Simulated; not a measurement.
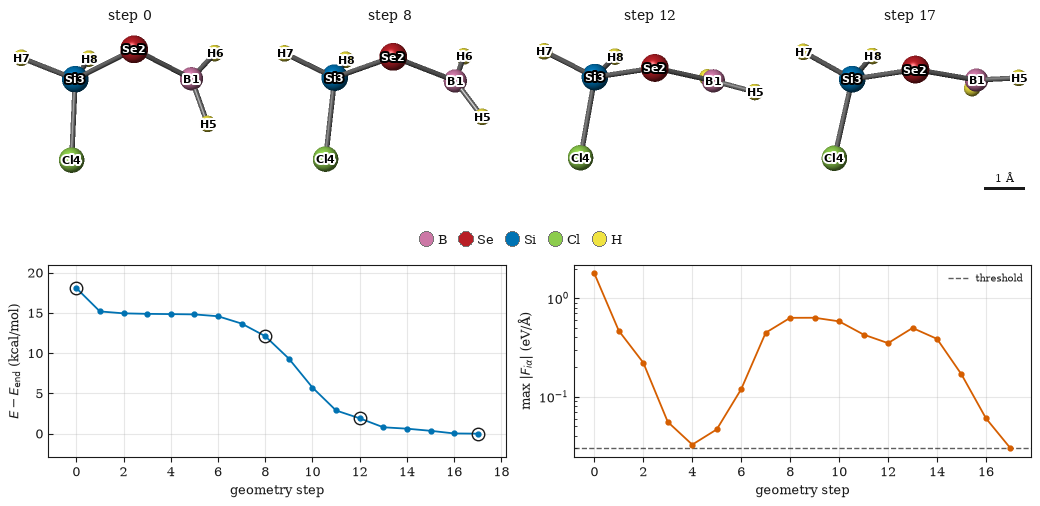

Frames of a relaxation of BSiH₄SeCl (coarse preliminary run), marked on the history of the run. The picture is a ball-and-stick view, seen face on.

The start comes from a force field.

Computed with an electronic-structure code, RKS PBE-D4/def2-SVP.

Input file:
```yaml
crystal:
  periodic: [false, false, false]
  atoms:
    - {symbol: B, position_ang: [-0.636300, 1.544600, -0.229300]}
    - {symbol: Se, position_ang: [1.214300, 1.061500, 0.147100]}
    - {symbol: Si, position_ang: [0.583000, -1.129100, 0.292500]}
    - {symbol: Cl, position_ang: [0.073000, -1.820800, -1.572200]}
    - {symbol: H, position_ang: [-1.074100, 1.597800, -1.372900]}
    - {symbol: H, position_ang: [-1.419500, 1.862100, 0.645900]}
    - {symbol: H, position_ang: [1.796700, -1.916900, 0.766700]}
    - {symbol: H, position_ang: [-0.444900, -1.256300, 1.266300]}
basis:
  gaussian: {orbitals: def2-SVP}
hamiltonian: {xc: pbe, dispersion: d4}
relax: {f_tol: 0.03, max_steps: 200}
```

Run as
```bash
dft run in.yaml --threads 4 --pin off --events-out ev --progress --plain --max-ram 10444MiB
```

**What happens along the run?**

After 17 geometry steps the energy has fallen by 18.1 kcal/mol. The largest force component goes from 1.8 to 0.03 eV/Å. The atom that moves furthest after the best rigid fit is H5 (1.48 Å). Largest moves by element: H 1.48 Å, Cl 0.60 Å, Se 0.52 Å, B 0.14 Å, Si 0.08 Å. Some distances before and after: Si3–H8 1.422 → 1.497 Å, B1–Se2 1.949 → 1.921 Å, Se2–Si3 2.284 → 2.312 Å, Si3–Cl4 2.053 → 2.079 Å. Bond angles that change, for instance: B1–Se2–Si3 89.3° → 97.6°, H5–B1–H6 115.5° → 123.0°, Se2–B1–H5 122.0° → 115.9°. Among other motions, groups turn about B1–Se2 by about 90°. Cost: 22 s on 4 threads of Arm Neoverse V1, with other jobs on the host. From step 0 to 8: H5 moves most (0.52 Å), energy −5.98 kcal/mol. From step 8 to 12: H atoms move most (0.69 Å), energy −10.2 kcal/mol. From step 12 to 17: H atoms move most (0.32 Å), energy −1.91 kcal/mol.
